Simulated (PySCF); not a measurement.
# Run report: C₅H₁₃O₃Si (charge −1), geometry relaxation

C₅H₁₃O₃Si, charge −1, SMILES C=C[SiH-](OC)(OC)OC, computed with PBE0-D3(BJ)/ma-def2-SVP geometry optimisation, gas phase (PySCF 2.14.0).

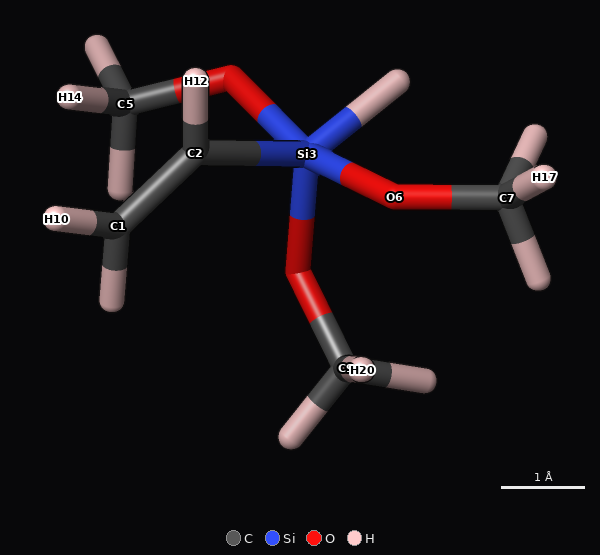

*The structure as given in the input (stick view, seen at a tilt; atoms are numbered from 1 in the order of the input).*

Bond lengths as drawn: C–C 1.32 Å, C–H 1.08 to 1.10 Å, C–O 1.36 to 1.38 Å, C–Si 1.94 Å, H–Si 1.50 Å and O–Si 1.68 to 1.79 Å.

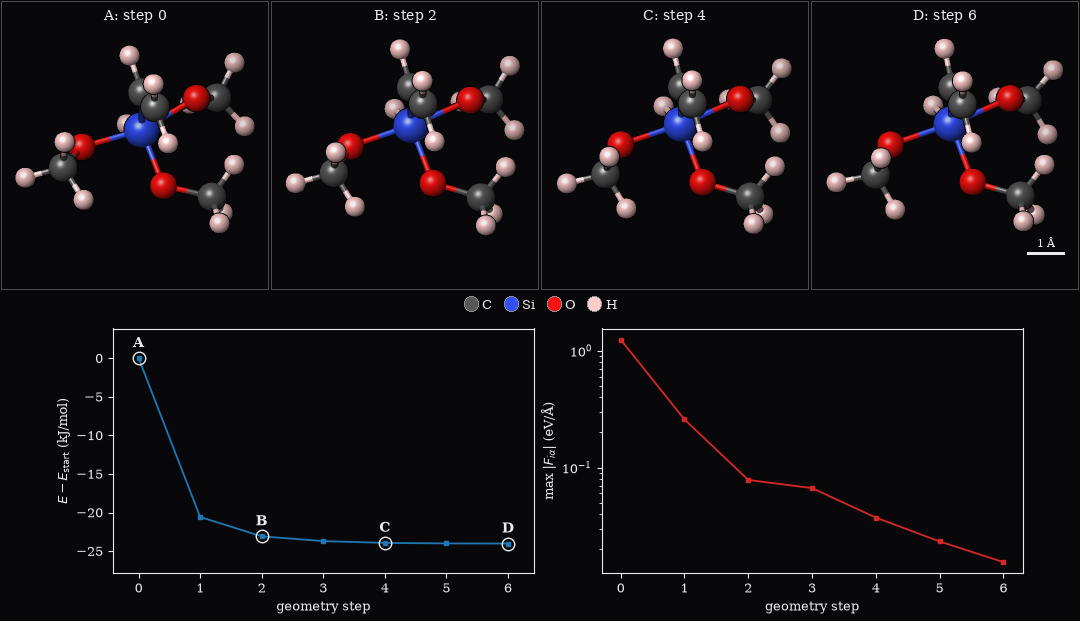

*Frames of the relaxation (ball-and-stick view, seen at a tilt) above the curves, on which the letters mark them (steps are counted from 0).*

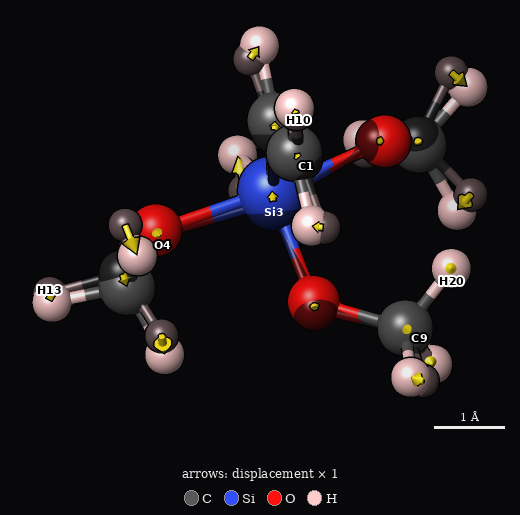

*Start (faint) and end (solid) with the displacements as yellow arrows, at true length (ball-and-stick view, seen at a tilt). The two geometries are laid on each other by the best rigid fit.*

The atom that moves furthest after the best rigid fit is H22 (0.54 Å). By element the largest moves are H 0.54 Å, C 0.21 Å, Si 0.17 Å, O 0.13 Å. Among the contacts that change: Si3–O4 1.732 → 1.785 Å, Si3–O8 1.680 → 1.726 Å, Si3–O6 1.785 → 1.822 Å, C2–Si3 1.936 → 1.902 Å. Among the angles that change: C2–Si3–H22 139.0° → 125.3°, O8–Si3–H22 111.6° → 122.4°, O4–Si3–O6 164.4° → 172.8°. The energy falls by 24.0 kJ/mol in 6 geometry steps. Largest force component: 1.2 eV/Å at the start, 0.015 eV/Å at the end. (Atoms are counted from 1 in the order of the input.)

The input and output of the run follow.

**The input**
```
{"job": {"xc": "PBE0", "basis": "ma-def2-SVP", "d3": "d3bj", "grid": 1, "kind": "geom"}, "charge": -1, "multiplicity": 1}
C      0.710517    -0.024393     2.301061
C      0.800443    -0.791160     1.228621
Si     0.306117    -0.352844    -0.591010
O      1.889422     0.187212    -1.038142
C      2.595954     1.111103    -0.307464
O     -1.137753    -1.342274    -0.240357
C     -1.986856    -1.778179    -1.215268
O     -0.375831     1.182114    -0.630930
C     -1.703138     1.436117    -0.367944
H      1.038433    -0.331139     3.293417
H      0.295199     0.971239     2.247579
H      1.237264    -1.778117     1.363185
H      3.530728     1.351405    -0.831897
H      2.843551     0.728007     0.693594
H      2.019050     2.034287    -0.175578
H     -2.841919    -1.094225    -1.357168
H     -2.387930    -2.769327    -0.952560
H     -1.470824    -1.860375    -2.187426
H     -2.274099     1.531926    -1.304743
H     -2.151859     0.636075     0.225776
H     -1.791869     2.382860     0.183767
H      0.371013    -0.964034    -1.960544
```

The first line tells a small driver script what to run in PySCF; the rest is the geometry in Å.

Run as:
```bash
OMP_NUM_THREADS=1 python <driver script> task.json out
```

**Output**
```
step   0  E = -712.60745313  max force = 0.024256
step   1  E = -712.61529077  max force = 0.005023
step   2  E = -712.61624600  max force = 0.001525
step   3  E = -712.61648112  max force = 0.001296
step   4  E = -712.61657011  max force = 0.000725
step   5  E = -712.61659644  max force = 0.000453
step   6  E = -712.61660224  max force = 0.000302
optimisation converged
```

**Trajectory as extended XYZ (Å, eV, eV/Å), 5 of the 7 frames kept, from step=0 to step=6**
```
22
Properties=species:S:1:pos:R:3:forces:R:3 step=0 energy=-19391.03649
C     0.7105   -0.0244    2.3011   -0.0174   0.2498   0.6254
C     0.8004   -0.7912    1.2286    0.0948  -0.1690  -1.2473
Si    0.3061   -0.3528   -0.5910    0.3037  -1.0072   0.3043
O     1.8894    0.1872   -1.0381    0.7273   0.1154  -0.1291
C     2.5960    1.1111   -0.3075    0.0272  -0.1725  -0.0874
O    -1.1378   -1.3423   -0.2404   -0.1529   0.0400   0.2900
C    -1.9869   -1.7782   -1.2153    0.0732  -0.0051   0.1089
O    -0.3758    1.1821   -0.6309   -0.2135   0.7298   0.0486
C    -1.7031    1.4361   -0.3679    0.1631   0.1813  -0.0338
H     1.0384   -0.3311    3.2934    0.0964  -0.1946   0.3560
H     0.2952    0.9712    2.2476   -0.2326   0.6337  -0.0640
H     1.2373   -1.7781    1.3632    0.1761  -0.4951   0.1433
H     3.5307    1.3514   -0.8319    0.3159   0.1575  -0.0848
H     2.8436    0.7280    0.6936    0.2064   0.0733   0.3200
H     2.0191    2.0343   -0.1756   -0.0950   0.4617   0.1082
H    -2.8419   -1.0942   -1.3572   -0.3320   0.1152  -0.1195
H    -2.3879   -2.7693   -0.9526   -0.2015  -0.2686  -0.0366
H    -1.4708   -1.8604   -2.1874    0.0638  -0.0701  -0.3609
H    -2.2741    1.5319   -1.3047   -0.2718   0.0837  -0.1960
H    -2.1519    0.6361    0.2258   -0.3045  -0.2145   0.2559
H    -1.7919    2.3829    0.1838   -0.1391   0.2548   0.1255
H     0.3710   -0.9640   -1.9605   -0.2875  -0.4995  -0.3267
22
Properties=species:S:1:pos:R:3:forces:R:3 step=2 energy=-19391.27575
C     0.7911   -0.2137    2.2705    0.0196  -0.0081   0.0414
C     0.8570   -0.9885    1.1791   -0.0043   0.0784   0.0325
Si    0.3368   -0.4427   -0.5655   -0.0288  -0.0241  -0.0384
O     1.9391    0.2368   -0.9715   -0.0111  -0.0226   0.0244
C     2.5596    1.2685   -0.3007   -0.0250  -0.0150  -0.0115
O    -1.2540   -1.2941   -0.2794    0.0499  -0.0190  -0.0230
C    -2.0713   -1.6990   -1.2999   -0.0005  -0.0192  -0.0215
O    -0.3621    1.1348   -0.5807   -0.0461   0.0369   0.0149
C    -1.6718    1.4729   -0.2832    0.0208  -0.0311   0.0044
H     1.1083   -0.5553    3.2669   -0.0075   0.0046  -0.0111
H     0.4037    0.8119    2.2148    0.0110  -0.0121   0.0173
H     1.2549   -2.0060    1.3155   -0.0130  -0.0117  -0.0194
H     3.5069    1.5377   -0.8139   -0.0129  -0.0109   0.0043
H     2.8218    1.0068    0.7495   -0.0082   0.0060  -0.0066
H     1.9363    2.1867   -0.2533   -0.0225  -0.0244  -0.0258
H    -2.8930   -0.9752   -1.5194    0.0176   0.0058  -0.0027
H    -2.5634   -2.6680   -1.0612    0.0023   0.0194  -0.0115
H    -1.5178   -1.8454   -2.2590   -0.0110  -0.0044   0.0192
H    -2.2778    1.6134   -1.2044    0.0135   0.0020   0.0194
H    -2.1781    0.7061    0.3317    0.0132   0.0197  -0.0139
H    -1.6955    2.4351    0.2675    0.0181  -0.0053  -0.0051
H     0.4803   -1.2694   -1.8287    0.0249   0.0351   0.0125
22
Properties=species:S:1:pos:R:3:forces:R:3 step=3 energy=-19391.28215
C     0.8046   -0.2198    2.2885   -0.0015  -0.0184  -0.0281
C     0.8489   -0.9907    1.1918   -0.0177   0.0322   0.0158
Si    0.3390   -0.4581   -0.5653    0.0202  -0.0309   0.0303
O     1.9372    0.2194   -0.9540    0.0538   0.0439  -0.0374
C     2.5140    1.2906   -0.3094    0.0331   0.0188   0.0210
O    -1.2368   -1.3166   -0.3036   -0.0667  -0.0631   0.0042
C    -2.0448   -1.6969   -1.3417   -0.0250   0.0004  -0.0284
O    -0.3634    1.1198   -0.5814   -0.0136  -0.0083  -0.0221
C    -1.6616    1.4633   -0.2500    0.0076   0.0188  -0.0194
H     1.1226   -0.5738    3.2802   -0.0049   0.0048  -0.0101
H     0.4332    0.8125    2.2437    0.0146  -0.0203   0.0090
H     1.2277   -2.0170    1.3245   -0.0088   0.0112  -0.0029
H     3.4664    1.5656   -0.8088    0.0009  -0.0069  -0.0038
H     2.7570    1.0751    0.7558   -0.0081   0.0059   0.0012
H     1.8622    2.1887   -0.3141   -0.0064   0.0014  -0.0093
H    -2.8362   -0.9466   -1.5794    0.0049   0.0046  -0.0031
H    -2.5726   -2.6483   -1.1140    0.0003   0.0047   0.0104
H    -1.4762   -1.8617   -2.2879    0.0083  -0.0016   0.0107
H    -2.2858    1.6251   -1.1553    0.0042  -0.0035   0.0104
H    -2.1640    0.6942    0.3639    0.0109  -0.0089   0.0065
H    -1.6630    2.4185    0.3138   -0.0005  -0.0119   0.0096
H     0.5109   -1.2830   -1.8299   -0.0056   0.0270   0.0356
22
Properties=species:S:1:pos:R:3:forces:R:3 step=4 energy=-19391.28457
C     0.8138   -0.2388    2.2939   -0.0090  -0.0105  -0.0206
C     0.8423   -1.0032    1.1926   -0.0006   0.0197   0.0106
Si    0.3438   -0.4651   -0.5633   -0.0148  -0.0186   0.0292
O     1.9381    0.2335   -0.9421    0.0373   0.0129  -0.0229
C     2.4876    1.3256   -0.3088   -0.0013  -0.0033   0.0011
O    -1.2355   -1.3372   -0.3231    0.0037  -0.0106   0.0135
C    -2.0319   -1.6946   -1.3786   -0.0043   0.0106   0.0063
O    -0.3701    1.1058   -0.5882   -0.0129   0.0040  -0.0160
C    -1.6575    1.4495   -0.2200   -0.0025   0.0197  -0.0130
H     1.1288   -0.6047    3.2817    0.0000  -0.0019   0.0034
H     0.4581    0.7987    2.2597    0.0052   0.0004   0.0016
H     1.2041   -2.0359    1.3190   -0.0014  -0.0022   0.0023
H     3.4516    1.5951   -0.7879    0.0124   0.0008  -0.0001
H     2.7004    1.1400    0.7681    0.0012   0.0035   0.0130
H     1.8269    2.2157   -0.3576    0.0045   0.0135   0.0028
H    -2.7913   -0.9193   -1.6385   -0.0062   0.0076  -0.0076
H    -2.5960   -2.6259   -1.1573   -0.0078  -0.0047   0.0047
H    -1.4473   -1.8835   -2.3098    0.0137  -0.0041  -0.0104
H    -2.2992    1.6347   -1.1076   -0.0077  -0.0017  -0.0008
H    -2.1502    0.6703    0.3881   -0.0007  -0.0210   0.0085
H    -1.6407    2.3918    0.3646   -0.0035  -0.0013   0.0147
H     0.5412   -1.2933   -1.8161   -0.0051  -0.0128  -0.0202
22
Properties=species:S:1:pos:R:3:forces:R:3 step=6 energy=-19391.28545
C     0.8102   -0.2341    2.2872    0.0010   0.0057   0.0038
C     0.8401   -0.9968    1.1852    0.0043  -0.0122  -0.0060
Si    0.3514   -0.4642   -0.5746    0.0104   0.0132  -0.0068
O     1.9378    0.2663   -0.9438   -0.0155  -0.0143   0.0036
C     2.4682    1.3634   -0.3032    0.0004   0.0043   0.0011
O    -1.2119   -1.3714   -0.3483    0.0059   0.0067  -0.0006
C    -2.0016   -1.7010   -1.4187    0.0031  -0.0008   0.0033
O    -0.3967    1.0915   -0.6051   -0.0011   0.0028  -0.0024
C    -1.6715    1.4123   -0.1747   -0.0019  -0.0039   0.0051
H     1.1127   -0.6064    3.2765   -0.0003   0.0003   0.0017
H     0.4679    0.8078    2.2542   -0.0055   0.0018  -0.0034
H     1.1865   -2.0343    1.3155    0.0025   0.0013   0.0015
H     3.4537    1.6193   -0.7457   -0.0039   0.0012   0.0040
H     2.6361    1.1930    0.7845    0.0004  -0.0014  -0.0032
H     1.8178    2.2590   -0.3911    0.0009  -0.0023   0.0027
H    -2.7174   -0.8939   -1.7056    0.0009   0.0007   0.0034
H    -2.6136   -2.6018   -1.1991    0.0008   0.0013  -0.0024
H    -1.4045   -1.9269   -2.3343   -0.0034   0.0007  -0.0010
H    -2.3416    1.6447   -1.0295    0.0014   0.0023   0.0007
H    -2.1411    0.5973    0.4051   -0.0028  -0.0048  -0.0060
H    -1.6384    2.3190    0.4638    0.0002   0.0000   0.0030
H     0.5721   -1.2837   -1.8300    0.0022  -0.0025  -0.0020
```

**Key numbers**

| quantity | value |
| --- | --- |
| outcome | converged |
| total energy | −712.616602 hartree |
| point group | C1 |
| hardware | 1 CPU thread, shared host |
| wall time | 2.8 min |
| peak memory | 1.2 GiB |

Hardware: one thread of Intel Xeon Platinum 8488C. The machine was shared with other jobs.
